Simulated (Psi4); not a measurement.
# B3LYP/cc-pVDZ run of PF5 (pentafluorophosphorane)

Aim: the vertical ionisation energy of PF5 (pentafluorophosphorane) at B3LYP/cc-pVDZ, from 2 runs. 

The results are computed with Psi4 1.11.

11 further runs of the same task are left out: 9 that didn't finish, 2 set aside as unsound or not needed. Runs told in other sessions of the task aren't counted.

### Step 1. Starting point

PF5 has 6 atoms, charge 0, and is taken as a singlet. As SMILES, `FP(F)(F)(F)F`. The shape is that of a PBE0-D4/def2-TZVP optimisation.

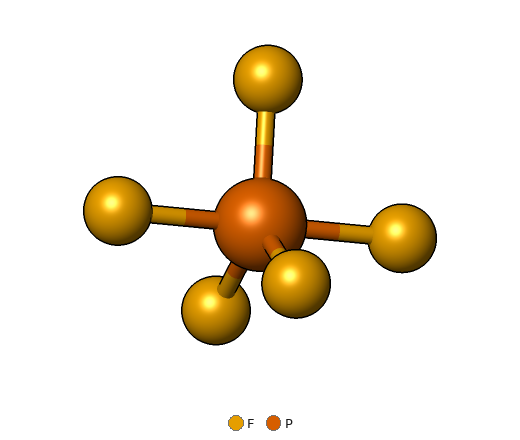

The structure, seen from a chosen angle (fluorine amber, phosphorus orange).

### Step 2. Energy and gradient at B3LYP/cc-pVDZ

File input.json:

```json
{
  "schema_name": "qcschema_input",
  "schema_version": 1,
  "molecule": {
    "schema_name": "qcschema_molecule",
    "schema_version": 2,
    "symbols": ["F", "P", "F", "F", "F", "F"],
    "geometry": [-0.05618156, -2.24612847, 1.85523862, 0.0, 0.0, 0.0, -2.48289226, 1.0039359, -1.14785744, 0.29045091, -1.89550869, -2.28607728, 2.53905492, 1.24221147, -0.70740008, -0.29043201, 1.89550869, 2.28607728],
    "molecular_charge": 0,
    "molecular_multiplicity": 1,
    "fix_symmetry": "c1"
  },
  "driver": "gradient",
  "model": {
    "method": "b3lyp",
    "basis": "cc-pVDZ"
  },
  "keywords": {
    "puream": true,
    "e_convergence": 1e-09,
    "d_convergence": 1e-08,
    "scf_type": "pk",
    "dft_radial_points": 99,
    "dft_spherical_points": 590
  }
}
```

On the command line:

```
$ psi4 --qcschema input.json -n 1 --memory 2200MB
```

stdout:

```text
Psi4 1.11 release

gradient() will perform analytic gradient computation.

   => Loading Basis Set <=

    Name: CC-PVDZ
    Role: ORBITAL
    Keyword: BASIS

         ---------------------------------------------------------
                                   SCF
                              RKS Reference
                        1 Threads,   2098 MiB Core
         ---------------------------------------------------------

  ==> Geometry <==

    Molecular point group: c1
    Full point group: C1

    Geometry (in Bohr), charge = 0, multiplicity = 1:

       Center              X                  Y                   Z               Mass
    ------------   -----------------  -----------------  -----------------  -----------------
         F           -0.056181560000    -2.246131320535     1.855241470535    18.998403162730
         P           -0.000000000000    -0.000002850535     0.000002850535    30.973761998420
         F           -2.482892260000     1.003933049465    -1.147854589465    18.998403162730
         F            0.290450910000    -1.895511540535    -2.286074429465    18.998403162730
         F            2.539054920000     1.242208619465    -0.707397229465    18.998403162730
         F           -0.290432010000     1.895505839465     2.286080130535    18.998403162730

  Running in c1 symmetry.

  Rotational constants: A =      0.12440  B =      0.10375  C =      0.10375 [cm^-1]
  Rotational constants: A =   3729.55712  B =   3110.27357  C =   3110.24630 [MHz]
  Nuclear repulsion =  407.732982572177264

  Charge       = 0
  Multiplicity = 1
  Electrons    = 60
  Nalpha       = 30
  Nbeta        = 30

  ==> Algorithm <==

  SCF Algorithm Type is PK.
  DIIS enabled.
  MOM disabled.
  Fractional occupation disabled.
  Guess Type is SAD.
  Energy threshold   = 1.00e-09
  Density threshold  = 1.00e-08
  Integral threshold = 1.00e-12

  ==> Primary Basis <==

  Basis Set: CC-PVDZ
    Blend: CC-PVDZ
    Number of shells: 38
    Number of basis functions: 88
    Number of Cartesian functions: 94
    Spherical Harmonics?: true
    Max angular momentum: 2

  ==> DFT Potential <==

   => LibXC <=

    Version 7.1.2

   => Composite Functional: B3LYP <=

    B3LYP Hyb-GGA Exchange-Correlation Functional

    Deriv               =              1
    GGA                 =           TRUE
    Meta                =          FALSE

    Exchange Hybrid     =           TRUE
    MP2 Hybrid          =          FALSE

   => Exchange Functionals <=

    0.0800   Slater exchange
    0.7200         Becke 88

   => Exact (HF) Exchange <=

    0.2000               HF

   => Correlation Functionals <=

    0.1900   Vosko, Wilk & Nusair (VWN5_RPA)
    0.8100   Lee, Yang & Parr

   => LibXC Density Thresholds  <==

    XC_HYB_GGA_XC_B3LYP:  1.00E-15

   => Molecular Quadrature <=

    Radial Scheme          =       TREUTLER
    Pruning Scheme         =           NONE
    Nuclear Scheme         =       TREUTLER

    Blocking Scheme        =         OCTREE
    BS radius alpha        =              1
    Pruning alpha          =              1
    Radial Points          =             99
    Spherical Points       =            590
    Total Points           =         334111
    Total Blocks           =           2478
    Max Points             =            256
    Max Functions          =             88
    Weights Tolerance      =       1.00E-15

  ==> Integral Setup <==

  Using in-core PK algorithm.
   Calculation information:
      Number of atoms:                   6
      Number of AO shells:              38
      Number of primitives:            160
      Number of atomic orbitals:        94
      Number of basis functions:        88

      Integral cutoff                 1.00e-12
      Number of threads:                 1

  Performing in-core PK
  Using 15338972 doubles for integral storage.
  We computed 256090 shell quartets total.
  Whereas there are 274911 unique shell quartets.

  ==> DiskJK: Disk-Based J/K Matrices <==

    J tasked:                  Yes
    K tasked:                  Yes
    wK tasked:                  No
    Memory [MiB]:              898
    Schwarz Cutoff:          1E-12

  Cached 100.0% of DFT collocation blocks in 0.659 [GiB].

  Minimum eigenvalue in the overlap matrix is 2.7716773479E-02.
  Reciprocal condition number of the overlap matrix is 8.4645154830E-03.
    Using symmetric orthogonalization.

  ==> Pre-Iterations <==

  SCF Guess: Superposition of Atomic Densities via on-the-fly atomic UHF (no occupation information).

   -------------------------
    Irrep   Nso     Nmo
   -------------------------
     A         88      88
   -------------------------
    Total      88      88
   -------------------------

  ==> Iterations <==

                        Total Energy        Delta E     RMS |[F,P]|

   @RKS iter SAD:  -840.75408990291078   -8.40754e+02   0.00000e+00
   @RKS iter   1:  -840.52013478252763    2.33955e-01   8.21305e-03 ADIIS/DIIS
   @RKS iter   2:  -840.36948505186342    1.50650e-01   1.14706e-02 ADIIS/DIIS
   @RKS iter   3:  -840.68626359283746   -3.16779e-01   2.66058e-04 ADIIS/DIIS
   @RKS iter   4:  -840.68637712716895   -1.13534e-04   1.45319e-04 ADIIS/DIIS
   @RKS iter   5:  -840.68642219269509   -4.50655e-05   5.24603e-05 DIIS
   @RKS iter   6:  -840.68642912280950   -6.93011e-06   3.91379e-06 DIIS
   @RKS iter   7:  -840.68642915622706   -3.34176e-08   1.37708e-07 DIIS
   @RKS iter   8:  -840.68642915630949   -8.24230e-11   2.33461e-08 DIIS
   @RKS iter   9:  -840.68642915631153   -2.04636e-12   4.52613e-09 DIIS
  Energy and wave function converged.

  ==> Post-Iterations <==

   Electrons on quadrature grid:
      Ntotal   =   59.9999984031 ; deviation = -1.597e-06

    Orbital Energies [Eh]
    ---------------------

    Doubly Occupied:

       1A    -77.392007     2A    -24.765599     3A    -24.765582
       4A    -24.765580     5A    -24.719782     6A    -24.719759
       7A     -6.830638     8A     -4.995147     9A     -4.995147
      10A     -4.992559    11A     -1.347632    12A     -1.281597
      13A     -1.281594    14A     -1.242285    15A     -1.208197
      16A     -0.719025    17A     -0.617622    18A     -0.617621
      19A     -0.603238    20A     -0.538763    21A     -0.538761
      22A     -0.519616    23A     -0.519614    24A     -0.489324
      25A     -0.478241    26A     -0.457838    27A     -0.439440
      28A     -0.439440    29A     -0.416513    30A     -0.416511

    Virtual:

      31A      0.021014    32A      0.094040    33A      0.094044
      34A      0.217245    35A      0.316281    36A      0.358911
      37A      0.358913    38A      0.405118    39A      0.498123
      40A      0.498125    41A      0.716735    42A      0.716742
      43A      0.852878    44A      1.010551    45A      1.010553
      46A      1.111374    47A      1.111376    48A      1.130575
      49A      1.137675    50A      1.141164    51A      1.194630
      52A      1.194634    53A      1.246796    54A      1.358494
      55A      1.358499    56A      1.383709    57A      1.383709
      58A      1.517870    59A      2.067991    60A      2.170459
      61A      2.170471    62A      2.315685    63A      2.383145
      64A      3.426661    65A      3.463148    66A      3.463150
      67A      3.480173    68A      3.483175    69A      3.483177
      70A      3.483382    71A      3.483383    72A      3.492368
      73A      3.492369    74A      3.494276    75A      3.514776
      76A      3.526868    77A      3.526868    78A      3.528954
      79A      3.528954    80A      3.650181    81A      3.650186
      82A      3.762539    83A      3.817433    84A      3.817436
      85A      3.830950    86A      4.019058    87A      4.019064
      88A      4.185380

    Final Occupation by Irrep:
              A
    DOCC [    30 ]
    NA   [    30 ]
    NB   [    30 ]

  @RKS Final Energy:  -840.68642915631153

   => Energetics <=

    Nuclear Repulsion Energy =            407.7329825721772636
    One-Electron Energy =               -1978.7935241231805321
    Two-Electron Energy =                 791.6458046315126467
    DFT Exchange-Correlation Energy =     -61.2716922368208188
    Empirical Dispersion Energy =           0.0000000000000000
    VV10 Nonlocal Energy =                  0.0000000000000000
    Total Energy =                       -840.6864291563115330

Computation Completed

Properties will be evaluated at   0.000000,   0.000000,   0.000000 [a0]

Properties computed using the SCF density matrix

 Multipole Moments:

 ------------------------------------------------------------------------------------
     Multipole            Electronic (a.u.)      Nuclear  (a.u.)        Total (a.u.)
 ------------------------------------------------------------------------------------

 L = 1.  Multiply by 2.5417464519 to convert [e a0] to [Debye]
 Dipole X            :         -0.0000068           -0.0000000           -0.0000068
 Dipole Y            :         -0.0000115           -0.0000009           -0.0000125
 Dipole Z            :          0.0000111            0.0000009            0.0000120
 Magnitude           :                                                    0.0000186

 ------------------------------------------------------------------------------------

	total time  =         15 seconds =       0.25 minutes

         ------------------------------------------------------------
                                   SCF GRAD
         ------------------------------------------------------------

  ==> Geometry <==

    Molecular point group: c1
    Full point group: C1

    Geometry (in Bohr), charge = 0, multiplicity = 1:

       Center              X                  Y                   Z               Mass
    ------------   -----------------  -----------------  -----------------  -----------------
         F           -0.056181560000    -2.246131320535     1.855241470535    18.998403162730
         P           -0.000000000000    -0.000002850535     0.000002850535    30.973761998420
         F           -2.482892260000     1.003933049465    -1.147854589465    18.998403162730
         F            0.290450910000    -1.895511540535    -2.286074429465    18.998403162730
         F            2.539054920000     1.242208619465    -0.707397229465    18.998403162730
         F           -0.290432010000     1.895505839465     2.286080130535    18.998403162730

  Nuclear repulsion =  407.732982572177264

  ==> Basis Set <==

  Basis Set: CC-PVDZ
    Blend: CC-PVDZ
    Number of shells: 38
    Number of basis functions: 88
    Number of Cartesian functions: 94
    Spherical Harmonics?: true
    Max angular momentum: 2

  ==> DirectJKGrad: Integral-Direct SCF Gradients <==

    Gradient:                    1
    J tasked:                  Yes
    K tasked:                  Yes
    wK tasked:                  No
    Integrals threads:           1
    Schwarz Cutoff:          1E-12

  ==> DFT Potential <==

   => LibXC <=

    Version 7.1.2

   => Composite Functional: B3LYP <=

    B3LYP Hyb-GGA Exchange-Correlation Functional

    Deriv               =              1
    GGA                 =           TRUE
    Meta                =          FALSE

    Exchange Hybrid     =           TRUE
    MP2 Hybrid          =          FALSE

   => Exchange Functionals <=

    0.0800   Slater exchange
    0.7200         Becke 88

   => Exact (HF) Exchange <=

    0.2000               HF

   => Correlation Functionals <=

    0.1900   Vosko, Wilk & Nusair (VWN5_RPA)
    0.8100   Lee, Yang & Parr

   => LibXC Density Thresholds  <==

    XC_HYB_GGA_XC_B3LYP:  1.00E-15

   => Molecular Quadrature <=

    Radial Scheme          =       TREUTLER
    Pruning Scheme         =           NONE
    Nuclear Scheme         =       TREUTLER

    Blocking Scheme        =         OCTREE
    BS radius alpha        =              1
    Pruning alpha          =              1
    Radial Points          =             99
    Spherical Points       =            590
    Total Points           =         334111
    Total Blocks           =           2478
    Max Points             =            256
    Max Functions          =             88
    Weights Tolerance      =       1.00E-15

  -Total Gradient:
     Atom            X                  Y                   Z
    ------   -----------------  -----------------  -----------------
       1        0.000859468086     0.035575886582    -0.029389392124
       2       -0.000005769420    -0.000006314861     0.000005360812
       3        0.039360156566    -0.015896035229     0.018181478339
       4       -0.003773855034     0.024637595694     0.029715144301
       5       -0.040224040207    -0.019676252952     0.011204502645
       6        0.003776347694    -0.024638126241    -0.029715385510

	total time  =         20 seconds =       0.33 minutes

    Psi4 run time: 0:00:35.28
```

The result, in JSON:

```text
{
 "driver": "gradient",
 "model": {
  "method": "b3lyp",
  "basis": "cc-pVDZ"
 },
 "success": true,
 "return_result": [0.0008594680862433236, 0.035575886582454364, -0.02938939212435973, -5.769420153558296e-06, -6.314860798551055e-06, 5.360811860433782e-06, 0.039360156565943494, -0.015896035229218675, 0.018181478338652537, -0.0037738550344263225, 0.024637595694200654, 0.029715144301181023, -0.040224040207239964, -0.01967625295180131, 0.01120450264481862, 0.0037763476936786486, -0.024638126241156244, -0.02971538551005129],
 "properties": {
  "calcinfo_nbasis": 88,
  "calcinfo_nmo": 88,
  "calcinfo_nalpha": 30,
  "calcinfo_nbeta": 30,
  "calcinfo_natom": 6,
  "nuclear_repulsion_energy": 407.73298257217726,
  "return_energy": -840.6864291563115,
  "return_gradient": [0.0008594680862433236, 0.035575886582454364, -0.02938939212435973, -5.769420153558296e-06, -6.314860798551055e-06, 5.360811860433782e-06, 0.039360156565943494, -0.015896035229218675, 0.018181478338652537, -0.0037738550344263225, 0.024637595694200654, 0.029715144301181023, -0.040224040207239964, -0.01967625295180131, 0.01120450264481862, 0.0037763476936786486, -0.024638126241156244, -0.02971538551005129],
  "scf_one_electron_energy": -1978.7935241231805,
  "scf_two_electron_energy": 791.6458046315126,
  "scf_xc_energy": -61.27169223682082,
  "scf_dipole_moment": [-6.751689081707646e-06, -1.2475700854164273e-05, 1.202173276959595e-05],
  "scf_total_energy": -840.6864291563115,
  "scf_total_gradient": [0.0008594680862433236, 0.035575886582454364, -0.02938939212435973, -5.769420153558296e-06, -6.314860798551055e-06, 5.360811860433782e-06, 0.039360156565943494, -0.015896035229218675, 0.018181478338652537, -0.0037738550344263225, 0.024637595694200654, 0.029715144301181023, -0.040224040207239964, -0.01967625295180131, 0.01120450264481862, 0.0037763476936786486, -0.024638126241156244, -0.02971538551005129],
  "scf_iterations": 9
 }
}
```

Run time: 37 s. Hardware: 1 thread of Intel Xeon Platinum 8375C at 2.90GHz (Ice Lake), shared host; peak memory 1.1 GiB.

(Continued in part 2 of 2.)
